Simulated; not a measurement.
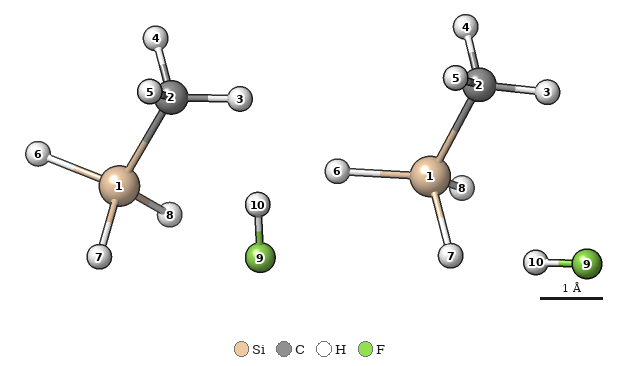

Two geometries of CH7FSi, drawn at one scale. One is the start of a relaxation, the other its converged end. Style: ball-and-stick. Shown at a tilt.

These are results of RKS PBE-D4/def2-SVPD, not measurements. Set-up: no spin polarisation; force threshold 0.03 eV/Å; at most 50 steps.

Q: Which geometry has the lower energy?

A: The right one is the relaxed one. The run was meant to prepare an end point of a later path (reaction) calculation, from a guessed geometry; whether the relaxed structure still is that end point isn't judged here. The energy falls by 24.5 kJ/mol in 20 accepted moves (24 points after the start). The largest force component goes from 0.55 to 0.0079 eV/Å. The line search rejected the trial steps at points 5, 9, 13, 19 of the run, counted from 0. H10 moves most after the best rigid fit: 1.06 Å. By element the largest moves are H 1.06 Å, F 0.82 Å, C 0.24 Å, Si 0.18 Å. Near-neighbour distances that change, for instance: Si1–H7 1.499 → 1.520 Å, F9–H10 0.931 → 0.945 Å, Si1–H6 1.509 → 1.501 Å, C2–H3 1.111 → 1.107 Å. Among the angles between lasting bonds that change: C2–Si1–H6 107.0° → 112.4°, H7–Si1–H8 111.1° → 106.5°, Si1–C2–H3 115.1° → 110.8°. Among other motions, groups turn about Si1–C2 by about 30°. The run took 28 s on 4 threads of Arm Neoverse V1, on a shared host, peak memory 0.15 GiB.
